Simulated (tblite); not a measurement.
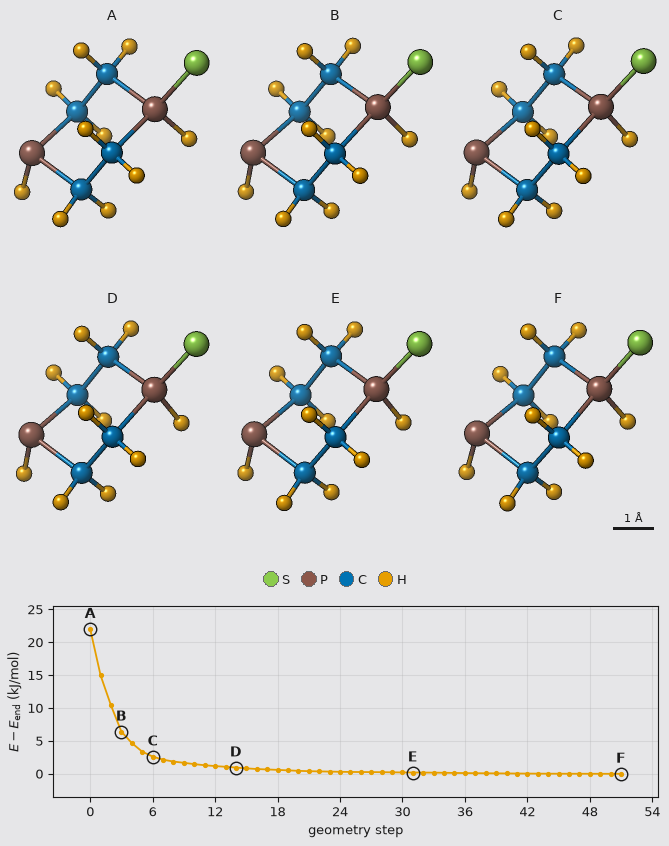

Frames of a relaxation of C$_{4}$H$_{10}$P$_{2}$S, marked on the history of the run. A ball-and-stick model, seen from a free direction.

These are results of GFN2-xTB geometry optimisation, gas phase (tblite 0.8.0), not measurements. 

**Describe the path.**

An H atom moves most after the best rigid fit: 0.19 Å. Largest moves by element: H 0.19 Å, S 0.14 Å, P 0.13 Å, C 0.07 Å. Near-neighbour distances that change, for instance: P–S 1.943 → 1.927 Å, C–P 1.847 → 1.864 Å, C–H 1.083 → 1.095 Å, H–P 1.411 → 1.400 Å. Among the angles between lasting bonds that change: C–P–H 110.9° → 100.7°, C–P–H 110.2° → 100.7°, S–P–H 108.1° → 116.2°. Over 51 geometry steps the energy falls by 22.0 kJ/mol. The run took 0.38 s on 1 thread of Arm Neoverse V1 (shared host). From step 0 to 3: a P atom moves most (0.07 Å), energy −15.6 kJ/mol. From step 3 to 6: an H atom moves most (0.07 Å), energy −3.79 kJ/mol. From step 6 to 14: an H atom moves most (0.07 Å), energy −1.67 kJ/mol. From step 14 to 31: H atoms move most (0.07 Å), energy −0.76 kJ/mol. From step 31 to 51: the S atom moves most (0.08 Å), energy −0.20 kJ/mol.

```
step  E − E(0), kJ/mol
   0              0.00
   1             -7.05
   2            -11.62
   3            -15.60
   4            -17.34
   5            -18.65
   6            -19.39
   7            -19.87
   8            -20.15
   9            -20.34
  10            -20.54
  12            -20.84
  14            -21.06
  16            -21.29
  19            -21.49
  21            -21.61
  23            -21.68
  25            -21.73
  27            -21.75
  29            -21.79
  32            -21.83
  34            -21.86
  36            -21.91
  38            -21.93
  40            -21.96
  42            -21.98
  45            -22.00
  47            -22.01
  49            -22.01
  51            -22.02
```
